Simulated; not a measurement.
# La on Al(111): the work function

The potential energy of an electron, averaged over planes parallel to the surface, for a clean slab of Al(111) and one with La on its upper face (PBE). Zero is each slab's Fermi level.

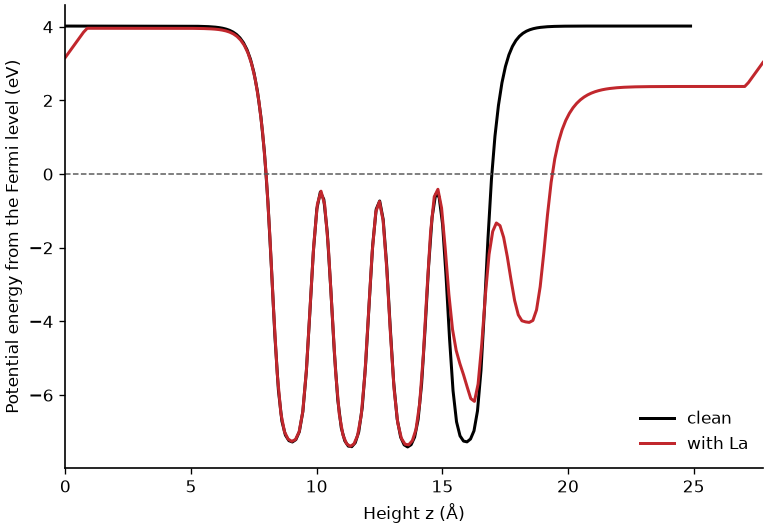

There is one La atom to 28.4 Å² of surface. La lowers the work function of the covered face from 4.02 to 2.38 eV; the bare lower face of the same slab stays at 3.96 eV. A drop means that the layer carries a dipole with its positive end outwards, of 0.26 e Å for each adsorbate. The slopes at the cell's edges are the counter-step of the dipole correction.

Values given without a source come from calculations.

Measured cost of the runs behind these results (PBE, cutoff 420 eV), all on 2 threads of Intel Xeon Platinum 8259CL at 2.50GHz (Skylake/Cascade Lake), shared host:

| run | formula | atoms | k-mesh | wall time |
| --- | --- | --- | --- | --- |
| relaxation of atoms | Al | 4 | 12×12×1 | 8 s |
| relaxation of atoms and DOS | LaAl16 | 17 | 6×6×1 | 2.3 min |
